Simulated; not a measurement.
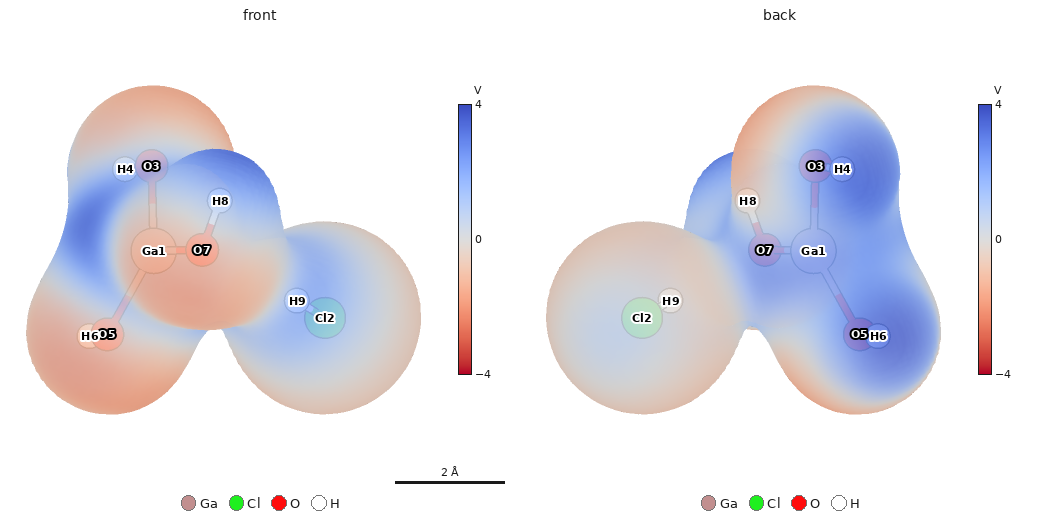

The picture shows: GaH$_{3}$O$_{3}$···HCl. The molecular electrostatic potential painted on the density surface at 0.004 e/bohr³, seen from the front and from behind; red is negative and blue positive.

Not at a stationary point (largest force 1.0 eV/Å).

These are results of RKS PBE-D4/def2-SVP, not measurements.

| atom | x (Å) | y (Å) | z (Å) |
| --- | --- | --- | --- |
| Ga | 0.0018 | 0.5171 | -0.2510 |
| Cl | -0.2068 | -0.1911 | 3.1040 |
| O | 1.6024 | -0.1485 | -0.7363 |
| H | 1.5317 | -1.0000 | -1.2054 |
| O | -1.6379 | -0.0874 | -0.6492 |
| H | -1.6278 | -1.0067 | -0.9738 |
| O | 0.0409 | 2.0863 | 0.6274 |
| H | 0.9617 | 2.4086 | 0.6898 |
| H | -0.2229 | 1.0288 | 2.5384 |

Q: Describe the electrostatic potential map.

A: The most negative region (about −1.7 V) lies over O5, the most positive (about +3.2 V) over H4 and H6. Cl2 shows a σ-hole: about +0.5 V at the tip opposite its bond, against about −0.5 V on its flanks. O5 is a likely acceptor of a hydrogen bond.

The PBE-D4/def2-SVP relaxation behind this (9 atoms in its input) took 12 s of wall time on 4 threads of Arm Neoverse V2, with a peak memory of 0.17 GiB. The host was shared, so the time is rough. The program was a development build.
